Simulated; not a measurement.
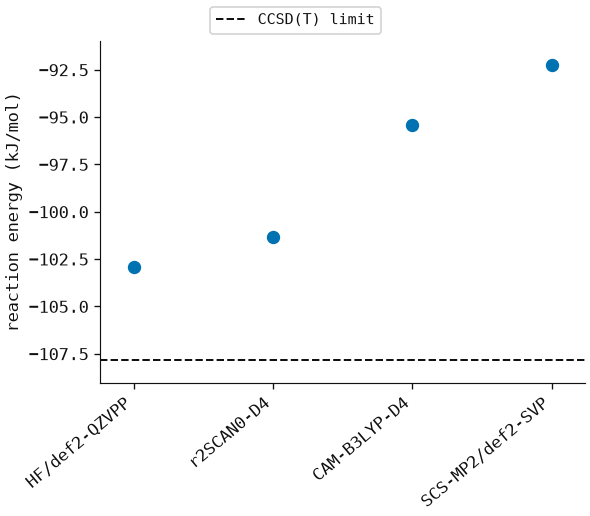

Electronic reaction energy of C₃H₆ClF (CC(Cl)CF) + H₂ ([H][H]) → C₃H₇Cl (CC(C)Cl) + HF (F) (SMILES in brackets) at several levels (functionals in def2-TZVPP unless a basis is named), isolated molecules at PBE0-D4 triple-zeta geometries, minima by their frequencies, no zero-point or thermal terms. The line is frozen-core CCSD(T) at the basis limit (MP2 extrapolated from triple and quadruple zeta, plus CCSD(T) less MP2 in a smaller set). The distance of SCS-MP2/def2-SVP to the limit includes basis error.

Question: What range do the values span, the line included?

Answer: From −107.8 kJ/mol (CCSD(T) limit) to −92.2 kJ/mol (SCS-MP2/def2-SVP).

Question: What do zero-point energy and temperature add?

Answer: Zero-point change 16.4 kJ/mol; at 298.15 K and 1 bar the CCSD(T) limit plus thermal terms gives an enthalpy of reaction of −93.1 and a free energy of −99.9 kJ/mol (harmonic PBE0-D4 modes, ideal gas).

Caveats: one conformer of each flexible molecule.
